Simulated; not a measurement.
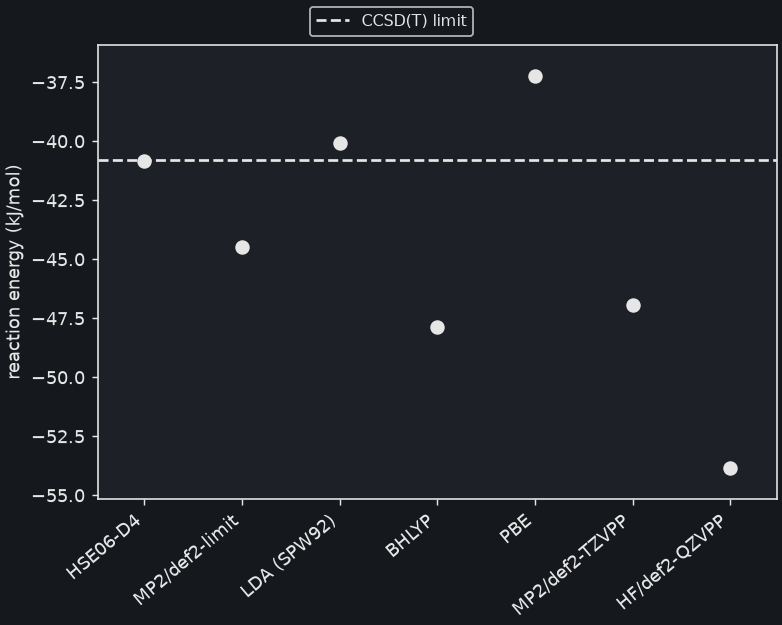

Electronic reaction energy of SnSi₂NH₉ (N[SiH]([SiH3])[SnH3]) + H₂Se ([SeH2]) → Si₂NH₇Se (N[SiH]([SiH3])[SeH]) + SnH₄ ([SnH4]) (SMILES in brackets) at several levels (functionals in def2-TZVPP unless a basis is named), isolated molecules at PBE0-D4 triple-zeta geometries, minima by their frequencies, no zero-point or thermal terms. The line is frozen-core CCSD(T) at the basis limit (MP2 extrapolated from triple and quadruple zeta, plus CCSD(T) less MP2 in a smaller set). No dispersion term is added to BHLYP and PBE. The distance of MP2/def2-TZVPP to the limit includes basis error. Core potentials past Kr.

What do zero-point energy and temperature add?

Answer. Zero-point change 1.2 kJ/mol; at 298.15 K and 1 bar the CCSD(T) limit plus thermal terms gives an enthalpy of reaction of −41.6 and a free energy of −35.3 kJ/mol (harmonic PBE0-D4 modes, ideal gas).

Which level comes closest to the line (CCSD(T) limit), and which misses most?

Answer. Closest HSE06-D4 (−40.8 kJ/mol), against −40.8 kJ/mol; farthest HF/def2-QZVPP (−53.8 kJ/mol).

Known limits of this run: no scalar relativity up to krypton; outer-core shells are correlated without core-valence functions, which makes the correlated values less sure; spin-orbit coupling is left out, and with Sn it can shift these values.
